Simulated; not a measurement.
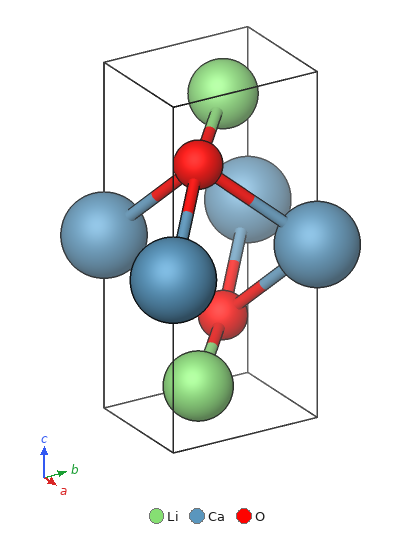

Drawn in the ball-and-stick manner and seen slightly off an axis. The frame is the simulation cell; atoms at its boundary are shown with their periodic copies.

```yaml
crystal:
  lattice:
    - [3.35970, 0.00000, 0.00000]
    - [-1.67985, 2.90959, 0.00000]
    - [0.00000, 0.00000, 5.47177]
  atoms:
    - { symbol: Li, position: [0.33333, 0.66667, 0.88395] }
    - { symbol: Li, position: [0.66667, 0.33333, 0.11605] }
    - { symbol: Ca, position: [0.00000, 0.00000, 0.50000] }
    - { symbol: O, position: [0.33333, 0.66667, 0.24373] }
    - { symbol: O, position: [0.66667, 0.33333, 0.75627] }
```

The numbers come from an electronic-structure code, DFT PBE, scalar-relativistic, plane waves, PAW, using a 420 eV plane-wave basis, the zone sampled with 12×12×4 points, Gaussian smearing of 0.02 eV, no spin polarisation.

Question: What charge does Bader's analysis assign to each element?

Answer: Li +0.86 e; Ca +1.46 e; O -1.59 e.

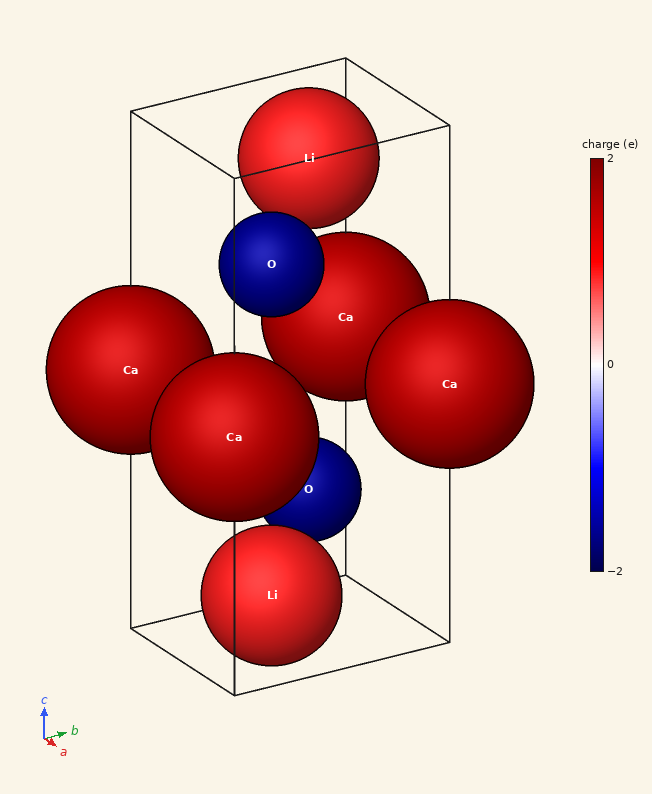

The atoms coloured by those charges.

The initial geometry was a structure type filled with these elements by a generator (whether the compound takes this form wasn't checked). Earlier steps of the study may have refined or changed the cell and positions. A calculation with the program used it as input.

Run time: the PBE single point behind this (5 atoms in its input) took 39 s (wall time) on one thread of Arm Neoverse V2, with a peak memory of 0.4 GiB. Command: `dft run input.yaml --threads 1 --pin off --max-ram 2048MiB --backend cpu --events-out ev --progress --plain --runs-dir out`. The host was shared, and the program was a development build.
